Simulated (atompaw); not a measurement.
Cl: pseudopotential generation

- system: chlorine (Cl, Z = 17), core [Ne], reference valence 3s2 3p3.5 (an ion of charge +1.5), valence charge 7.
- method: PAW (atompaw) potential, PBE, non-relativistic, made with atompaw 4.2.0.5

**Key numbers**

- outcome: generated, with a ghost state
- cutoffs needed: 35 Ry and 80 Ry (the cutoffs, on a coarse ladder, from which the occupation-weighted sum of valence levels, in a spherical-Bessel basis at the reference potential, stays within 10 and 1 mRy of its value at 400 Ry); ghost states and empty shells don't enter this sum
- ghost test: ghost states below the valence levels: s at -329.7 eV, p at -42.5 eV (spherical-Bessel basis up to 400 Ry, 20 bohr box)
- lowest eigenvalue of the overlap operator S in a Bessel basis (separate test): 0.22 (s channel)
- overlap eigenvalues printed by atompaw (projector basis): 2.37, 4.18, 5.85, 18.8
- share of each valence orbital outside the PAW sphere: 3s 58 %, 3p 68 %
- range over which the phases arctan(r u′/u) at the test radius agree within 0.05 rad (a looser test near the poles than one of phase shifts): s: over the whole range computed; p: from about -3.1 Ry upwards
- valence energy, all-electron and PAW: −77.1204 and −77.1204 Ry
- hardware: 1 CPU thread, shared host
- wall time: 0.8 s

**Notes**

The potential has a bound ghost state, so it can't be used as it stands.

**The input**
```
Cl 17
GGA-PBE loggrid 1500 logderivrange -5 5 251
3 3 0 0 0 0
3 1 3.5
0 0 0
c
c
v
c
v
1
1.30 1.05 1.15 1.10
y
-1.95
n
y
-1.55
n
custom polynom gramschmidtortho sinc
2 0.5 troulliermartins
1.30
1.30
1.30
1.30
```

The lines that ask for output files, and the closing END, are left off the end of the input.

Run as:
```bash
atompaw < Cl.input > Cl.log
```

**The program's output**
```
 Completed calculations for Cl (AE)

 Exchange-correlation type: GGA, Perdew-Burke-Ernzerhof

 Radial integration grid is logarithmic
 r0 =   4.7245608E-04 h =   8.0317534E-03   n =      1500 rmax =   8.0000000E+01

 Non-relativistic calculation

 AEatom converged in  21 iterations
   nz     =  17.00
   delta  =       3.507052436878E-17

 All Electron Orbital energies:
  n  l      occupancy      energy
  1  0      2.0000000E+00 -2.0293555E+02
  2  0      2.0000000E+00 -1.9923092E+01
  3  0      2.0000000E+00 -2.8049181E+00
  2  1      6.0000000E+00 -1.5561051E+01
  3  1      3.5000000E+00 -1.8673044E+00

 Total energy
   Total                    :     -918.08128824144922

 ---
 Completed calculations for Cl (SC)

 Exchange-correlation type: GGA, Perdew-Burke-Ernzerhof

 Radial integration grid is logarithmic
 r0 =   4.7245608E-04 h =   8.0317534E-03   n =      1500 rmax =   8.0000000E+01

 Non-relativistic calculation

 SCatom converged in   1 iterations
   nz     =  17.00
   delta  =       1.004395958411E-17

 Valence Electron Orbital energies:
  n  l      occupancy      energy
   3  0      2.0000000E+00 -2.8049181E+00
   3  1      3.5000000E+00 -1.8673044E+00

 Total energy
   Total                    :     -918.08128824208472
   Valence                  :      -77.12041861716824

 PAW parameters:
       lmax =            1
         rc =    1.3091970412564662
        irc =          988
   rc_shape =    1.0538701728665527
    rc_vloc =    1.1512593861106477
    rc_core =    1.1059236616428076
   Vloc: Norm-conserving Troullier-Martins with l= 2;e=   5.0000E-01
   Projector type: polynomial pseudization + Gram-Schmidt ortho.
   Sinc^2 compensation charge shape zeroed at   1.0539E+00

 Number of basis functions     4
 No.   n  nodes  l      Energy         Cp coeff         Occ
  1    3    2    0   -0.2804918E+01  0.1000000E+01  0.2000000E+01
  2  999    3    0   -0.1950000E+01  0.7176950E-03  0.0000000E+00
  3    3    1    1   -0.1867304E+01  0.1000000E+01  0.3500000E+01
  4  999    2    1   -0.1550000E+01  0.8566224E-04  0.0000000E+00

 Eigenvalues of overlap operator (in the basis of projectors):
    1        2.37346216E+00
    2        4.18263409E+00
    3        5.84576356E+00
    4        1.88173578E+01

 Orbital leakage outside PAW augmentation regions
   orb  is_core?  %out_of_sphere
   1 0    T          -0.00
   2 0    T           0.10
   3 0    F          58.29
   2 1    T           0.15
   3 1    F          67.52

 Summary of PAW energies
   Total valence energy     :    -77.12041905008455
   Smooth energy            :     50.43443096773383
   One center               :   -127.55485001781838
   Smooth kinetic           :      9.55563414128752
   Vloc energy              :     -0.94590797475772
   Smooth exch-corr         :     -5.55411706196659
   One-center xc            :    -49.23824528490528
```

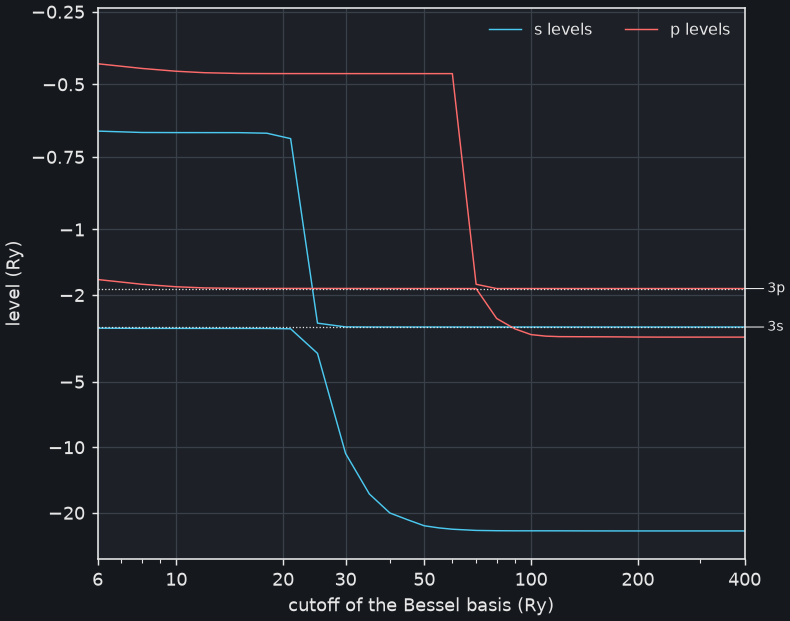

Fig. 1: The pseudo-atom Hamiltonian at the reference potential is diagonalised in spherical Bessel functions (20 bohr box) up to the cutoff. Curves: the lowest levels of each channel that holds a bound state. Dotted lines: the all-electron valence levels.

- Ghost states: below the valence levels: s at -329.7 eV, p at -42.5 eV. A ghost is a state of the pseudo-atom that lies below a valence level of its channel, or is bound in a channel without one, and matches no all-electron valence level; bound levels above the valence ones can be real empty states. In Ry: s -24.23, p -3.12.
- All-electron valence levels: 3s: -2.80 Ry; 3p: -1.87 Ry.
- Onset of the ghost: the lowest s curve lies clearly below the lowest valence level of its channel from about 25 Ry on and ends at -24.23 Ry.

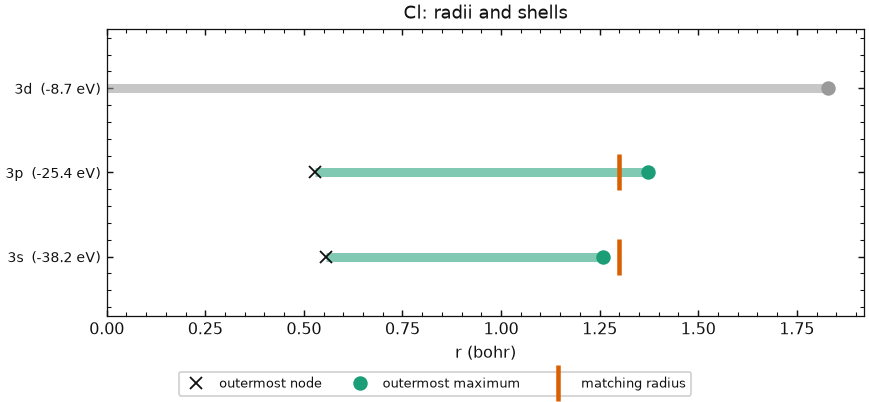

Fig. 2: Outer shells of the all-electron reference atom: each bar runs from the outermost node (or the nucleus) to the outermost maximum of u(r); the tick is the radius chosen for the pseudo-wave. Shells without a tick have no pseudo-wave of their own. Levels, nodes and maxima are from ld1.x, non-relativistic.

- Radii against the shells: 3s: 1.30 bohr, outside the maximum; 3p: 1.30 bohr, between node and maximum.

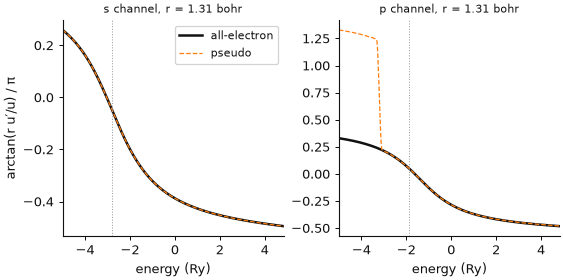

Fig. 3: Unwrapped phase arctan(r u′/u) in units of π against energy, all-electron (solid) and pseudo (dashed); the pseudo phase is matched to the all-electron one at the reference energy. Here u = r R(r). A near-vertical step is a level narrower than the spacing of the points behind the curves. The dotted line marks the reference energy of the channel.

- Range over which the phases agree within 0.05 rad: s: over the whole range drawn; p: from about -3.1 Ry upwards.
- Ghost states: Going away from the reference energies, the phases part by more than π/2 in: p at about -3.2 Ry (below its reference energy, pseudo phase higher, at the flagged ghost). Such a step is either a state that only one of the two atoms has or an ordinary level shifted in energy. The separate test gives: ghost states below the valence levels: s at -329.7 eV, p at -42.5 eV. The other bound ghosts lie below the range of the plot.

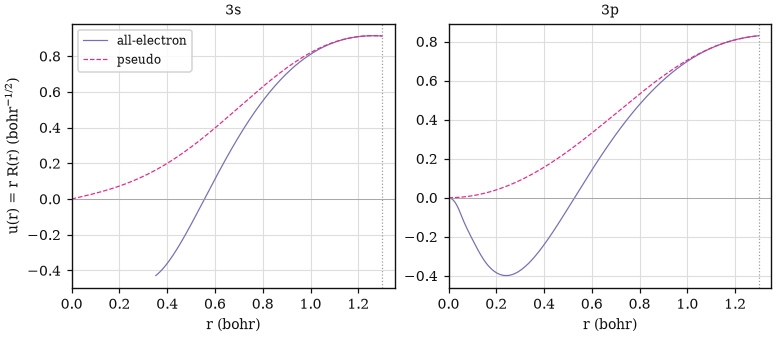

Fig. 4: All-electron valence functions (solid) with their pseudo partners (dashed). Dotted lines mark the matching radii. The innermost oscillations of some all-electron curves aren't drawn. Pseudo-waves: 3s has no node; 3p has no node.
